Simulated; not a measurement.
# The complex V_Ga-O_N in GaN (F-43m) at charge −2, part 2 of 2

One charge state (−2) of a complex in GaN (F-43m), run in a cell of 54 host atoms with 1 site emptied and O put on another atom's site.

Plane-wave PAW DFT, r2SCAN; relaxation and single points of a defect supercell at fixed charge in a uniform background.

So far: Starting point; Relaxing the atoms, r2SCAN.

## Step 2: Relaxing the atoms, r2SCAN (continued)

Level of this step: plane-wave PAW DFT, r2SCAN; relaxation of all atoms of a defect supercell at fixed charge in a uniform background; PAW set soft_1.

The steps of the relaxation:

```csv
step,energy less that of the first step (eV),largest force component (eV/Å)
1,0.0000,2.3002
2,-1.7363,1.0987
3,-2.1802,0.1741
4,-2.1876,0.1119
5,-2.1905,0.0033
6,-2.1905,0.0033
```

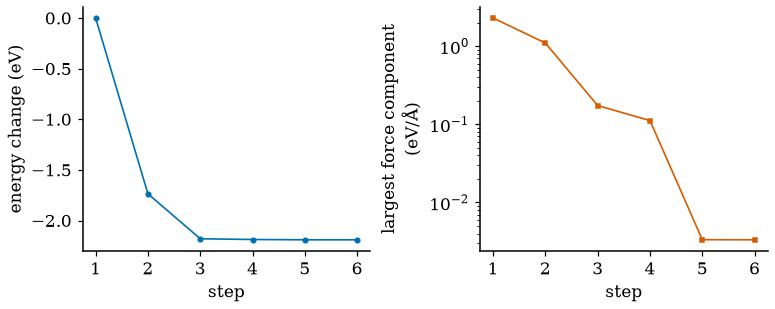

Energy and largest force along the relaxation.

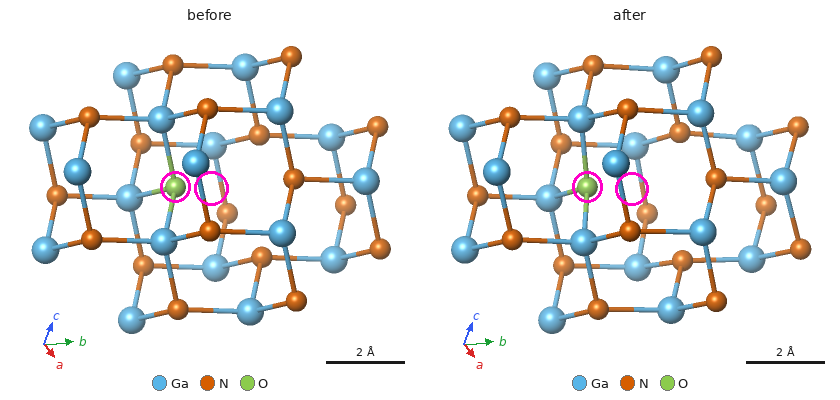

Before and after: the atoms that start within 5 Å of the centre. O30, which moves most, is ringed if it is among them. A ring with no atom in it marks the empty centre.

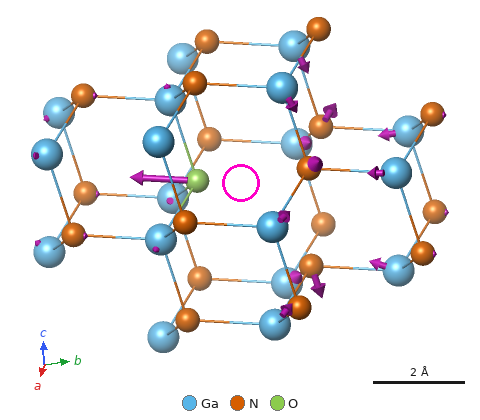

Displacements in the relaxation from the typed sites near the centre, exaggerated, the mean shift taken out; the longest in the cell stands for 0.22 Å. A ring marks the centre wherever it is empty.

The atoms that moved most (Å, from the sites as typed, ahead of the random displacement, the mean shift of all atoms taken out):

```
atom      dx      dy      dz  length
 O30  -0.126   0.126  -0.126   0.218
 N35   0.056   0.055   0.056   0.096
 N18   0.055  -0.055  -0.055   0.095
 N34  -0.054  -0.055   0.055   0.095
Ga33   0.049   0.029   0.037   0.068
Ga21  -0.023   0.045  -0.045   0.068
Ga17   0.037   0.029   0.049   0.068
Ga23  -0.045   0.023  -0.045   0.067
```

The largest force component ends at 0.0033 eV/Å, within the tolerance of 0.02 eV/Å. The energy fell by 2.19 eV, counted from the randomly displaced start.

The atoms nearest to the centre after the run:

| atom | distance (Å) |
| --- | --- |
| O30 | 1.199 |
| Ga46 | 2.467 |
| Ga29 | 2.471 |
| Ga25 | 2.476 |
| N34 | 2.530 |
| N35 | 2.536 |
| N18 | 2.540 |
| Ga50 | 3.275 |
| Ga33 | 3.278 |
| Ga52 | 3.279 |
| Ga17 | 3.285 |
| Ga31 | 3.286 |
| Ga13 | 3.289 |
| N45 | 3.312 |
| N28 | 3.315 |
| N47 | 3.315 |

## Step 3: Levels and charges at this geometry

This run also reports how far each state near the gap is spread.

Input file qm2.point/input.yaml:

```yaml
crystal:
  checkpoint: "../qm2.relax.run"
  host: checkpoint
total_charge: -2
basis:
  ecutwfc: 500
  xc_grid: 2
hamiltonian:
  xc: r2scan
  pseudopotentials: { kind: paw, paw: { folder: soft_1 } }
kpoints:
  mp_grid: { grid: [2, 2, 2], shift: [0.5, 0.5, 0.5] }
scf:
  occupations: { method: fixed }
  max_iter: 100
output:
  forces: true
  eigenvalues: true
  charged_corrections:
    epsilon: 6.0
    static_epsilon: 10.56
    defect_position: [0.375, 0.541667, 0.708333]
  eigenstates: { localisation: true }
  populations: true
  band_densities: [{ bands: [v1, v1] }, { bands: [c1, c1] }]
  write_density: true
  write_potential: true
  volumetric_format: npy
checkpoint:
  read: "../qm2.relax.run"
  write: "../qm2.point.run"
  compress: false
  write_wavefunctions: false
  write_every: 100000
```

Command:

```sh
dft run input.yaml --threads 4 --pin off --max-ram 15073MiB --backend cpu --events-out ev --progress --plain --runs-dir out
```

Numbers of over 12 decimals in the logs are rounded to 6 here.

The log of the run:

```text
[...]
crystal.checkpoint: the structure is that of <dir>, a `relax` run, at its step 6: its result, under r2scan at a charge of -2 e; 53 atoms read, 0 with a starting moment; crystal.structure_sha256 for this input is
[...]
Crystal: 53 atoms, lattice volume = 614.353 Å³
Basis set: ecut = 500 eV, 15593 PW (Γ), exchange–correlation on 144×144×144 points (8 copies of the dense FFT grid, shifted against one another)
Bands: 291, of which v1, the nominal top of the filled ones, is band 238 counted from 1 (237 counted from 0)
Symmetry: 1 space group operations
[...]
k-points: 4 of 8 (time reversal used)
[...]
SCF iter   1: F=—  HF=-109130.096259 eV  |F-HF|=—  |Δ(HF+E_count)|=         —  Δρ=1.40e-6  dr2=1.60e-8  dr2_τ=2.46e-10  ethr=1.06e-11  ⟨swp⟩=3.0  Hψ=2869  notcnv=0
[...]
SCF iter   2: F=-109130.096259 eV  HF=-109130.096259 eV  |F-HF|=1.25e-9  |Δ(HF+E_count)|=   2.97e-9  Δρ=9.55e-7  dr2=7.97e-9  dr2_τ=1.08e-10  ethr=3.36e-12  ⟨swp⟩=6.0  Hψ=5685  notcnv=0
SCF 1 converged in 2 iterations: F = -109130.096259 eV  dr2 = 7.97e-9
[...]
SCF converged after 2 iterations
Free energy (F): -109130.096259 eV
[...]
Internal energy: -109130.096259 eV  (E = F + TS)
E sigma→0 (E₀):  -109130.096259 eV
Fermi energy:    10.045334 eV
[...]
--- Forces (eV/Å), atoms counted from 1 ---
  atom   1  Ga    -0.00017804    -0.00050054     0.00066322
  atom   2  N      0.00036454    -0.00039042    -0.00020823
  [... 15 atoms left out ...]
  atom  18  N     -0.00068813     0.00187018     0.00065573
  [... 6 atoms left out ...]
  atom  25  Ga    -0.00294821    -0.00151675     0.00127320
  [... 3 atoms left out ...]
  atom  29  Ga     0.00026043     0.00331248     0.00019717
  atom  30  O     -0.00024990     0.00155636    -0.00003690
  [... 2 atoms left out ...]
  atom  33  Ga    -0.00044390     0.00039227    -0.00024770
  atom  34  N      0.00053722     0.00040835    -0.00052582
  atom  35  N     -0.00046902    -0.00044098    -0.00025292
  [... 10 atoms left out ...]
  atom  46  Ga     0.00059604    -0.00022187    -0.00291644
  [... 3 atoms left out ...]
  atom  50  Ga    -0.00041357     0.00068491    -0.00043483
  [... 1 atom left out ...]
  atom  52  Ga     0.00006823    -0.00071057    -0.00124949
  [... 1 atom left out ...]
  max |Σ_I F_I| component: 4.64e-3 eV/Å
--- Charged-cell corrections in eV (Makov–Payne, q = -2.000 e, ε = 6.000 of the electrons, 10.560 with the ions) ---
[...]
E_corr1          = +1.630788  (monopole, q²α_M/2εL)
  F Makov-Payne    = n/a  (the rows are of the electrons' constant alone; dft place-levels tells what screens the charge)
[...]
--- Band table (eV) ---
[...]
[... further k-points left out ...]
--- Löwdin populations: 53 sites ---
  site symbol       q [e]
     0     Ga     12.1909
     1      N      5.8241
  [... 15 atoms left out ...]
    17      N      5.8588
  [... 6 atoms left out ...]
    24     Ga     12.1134
  [... 3 atoms left out ...]
    28     Ga     12.1132
    29      O      6.7113
  [... 2 atoms left out ...]
    32     Ga     12.1971
    33      N      5.8588
    34      N      5.8590
  [... 10 atoms left out ...]
    45     Ga     12.1134
  [... 3 atoms left out ...]
    49     Ga     12.1971
  [... 1 atom left out ...]
    51     Ga     12.1971
  [... 1 atom left out ...]
  spilling = 0.001891 (of n_electrons = 476.000000)
--- Band densities, each state counted as filled ---
  window                                       electrons  max residual (eV)  cut levels
  bands: [v1, v1]                               2.000000             1.8e-9           0
  bands: [c1, c1]                               2.000000             8.6e-6           0
```

It took 55 s on 4 threads of Arm Neoverse V2, shared host; peak memory 4.2 GiB.

From eigenstates.tsv, first k-point; energies on the run's zero. The participation number counts the atoms that a state is spread over, of 53; bands count from 0.

```csv
spin,band,energy (eV),occupation,participation,largest share on,share
both,232,8.488,2.00,24.2,N35,0.08
both,233,8.739,2.00,22.3,N35,0.10
both,234,8.796,2.00,23.7,N35,0.10
both,235,9.078,2.00,13.3,N35,0.17
both,236,9.790,2.00,4.1,N35,0.46
both,237,10.045,2.00,4.1,N18,0.34
both,238,11.795,0.00,50.9,N43,0.02
both,239,13.530,0.00,45.2,O30,0.04
both,240,13.564,0.00,47.9,Ga29,0.03
both,241,13.663,0.00,47.4,Ga44,0.04
both,242,13.663,0.00,46.4,Ga42,0.04
```

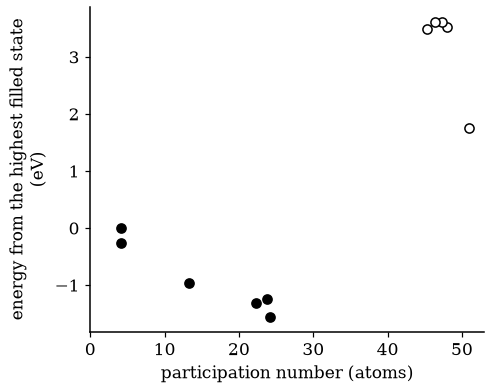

States next to the filling edge at the first k-point: energy against spread. Filled marks are occupied, open marks empty.

Under r2SCAN at the first k-point of a 2×2×2 shifted mesh, the highest filled state is spread over 4 of 53 atoms, and the lowest empty one, 1.75 eV above it, is spread over 51 of 53 atoms.

Löwdin populations of the atoms near the centre, and their excess over far atoms of the same element, which can also hold differences between inequivalent host sites (the log counts sites from 0):

```csv
atom,distance from the centre (Å),electrons,excess
O30,1.20,6.711,-
Ga46,2.47,12.113,-0.078
Ga29,2.47,12.113,-0.078
Ga25,2.48,12.113,-0.078
N34,2.53,5.859,0.032
N35,2.54,5.859,0.032
N18,2.54,5.859,0.032
Ga50,3.28,12.197,0.006
```

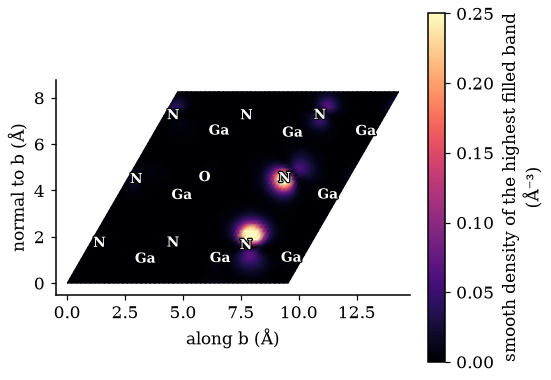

Smooth density of the highest filled band in the bc plane at fractional x = 0.375, through the centre, with atoms of Ga and N and O within 0.45 Å of it.

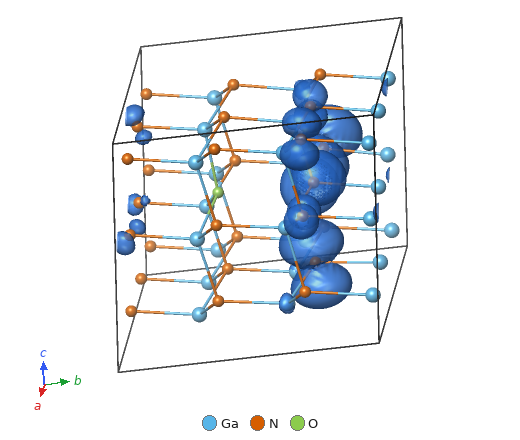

Surface of smooth density of the highest filled band = 0.022 Å⁻³, which holds about 70 % of the integral of its size.

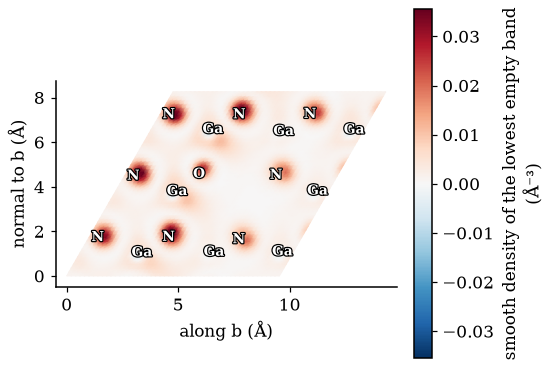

Smooth density of the lowest empty band in the bc plane at fractional x = 0.375, through the centre, with atoms of Ga and N and O within 0.45 Å of it.

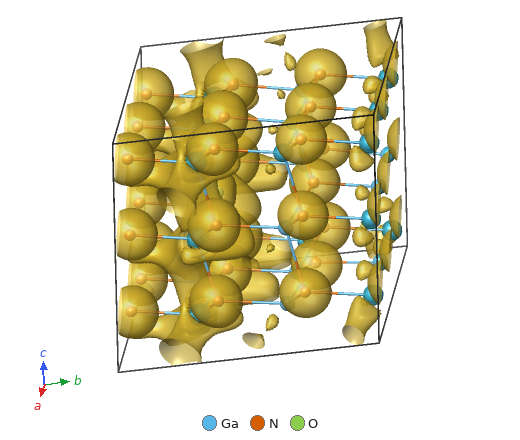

Surfaces of smooth density of the lowest empty band = ±0.0053 Å⁻³, which hold about 50 % of the integral of its size. The two colours are the two signs.

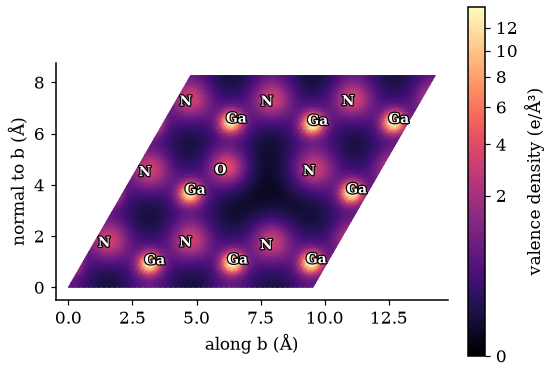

Valence density in the bc plane at fractional x = 0.375, through the centre, with atoms of Ga and N and O within 0.45 Å of it. It is the smooth field of the valence electrons, not physical close to the nuclei. The colour scale is stretched toward low values.

## Step 4: Summary of results

```
charge                                                                 : −2
total moment                                                           : none, the run has no spin polarisation
energy gained in the first finished relaxation of this state as set up : 2.19 eV, from the randomly displaced start
largest displacement from the ideal sites                              : 0.22 Å
atoms nearest to the centre                                            : O 1.20, Ga 2.47, Ga 2.47, Ga 2.48, N 2.53, N 2.54, N 2.54 Å
highest filled state at the first k-point                              : spread over 4 of 53 atoms
lowest empty state at the first k-point                                : 1.75 eV above it, spread over 51 of 53 atoms
```

**Reading.** At charge −2 the cell relaxes by 2.19 eV from its start (a figure that depends in part on that start) in its first finished relaxation; after the last one (r2SCAN) atoms stand up to 0.22 Å from the ideal sites; at the first k-point the highest filled state is spread over 4 of 53 atoms and the lowest empty one lies 1.75 eV above it. The energy fell by 2.190 eV from the randomly displaced start; against the sites as typed, O30 ends farthest off, by 0.22 Å, once the mean shift is taken out. Limits: r2SCAN makes the gap too small and tends to spread out bound carriers.

[Logs are printed without paths, hosts, clocks, repeated set-up lines and the standing remarks that a program may print on its own settings, such as how far it seeks lower states.]

[Hosts, paths, dates, database ids (printed as entryN), source tags and the programs' standing remarks are cut or masked in the printed files.]

[A defect's name tells the site on which it was built; relaxed atoms can leave that site.]

[For some hosts the program warned that the k-mesh of the response run may be too coarse for force constants and the static dielectric constant; such warnings are not shown here.]
